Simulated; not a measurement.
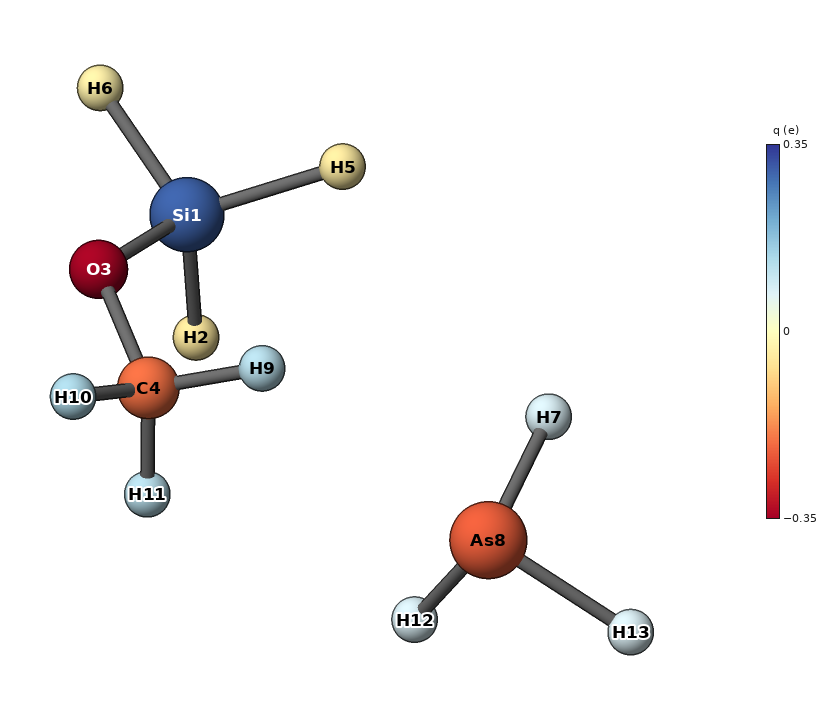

Atoms are coloured by their Mulliken charges. The geometry was computed by an optimisation with PBE0-D4/def2-TZVP. Method: RKS PBE0-D4/def2-TZVP.

**Which atom carries the highest charge (most positive or least negative)?**

Si1 (0.30 e).

**And the lowest?**

O3 (−0.34 e).

List the Mulliken charges.

```
atom  value (e)
 Si1       0.30
  H2      −0.05
  O3      −0.34
  C4      −0.20
  H5      −0.04
  H6      −0.03
  H7       0.08
 As8      −0.22
  H9       0.12
 H10       0.13
 H11       0.12
 H12       0.07
 H13       0.07
```

Mulliken values depend strongly on the basis set and can even reverse the polarity of a bond.

Time and hardware: a run of the PBE0-D4/def2-TZVP calculation behind this (13 atoms in its input) took 81 s of wall time on 8 threads of Arm Neoverse V1. The host was shared, so the time is rough. The program was a development build.
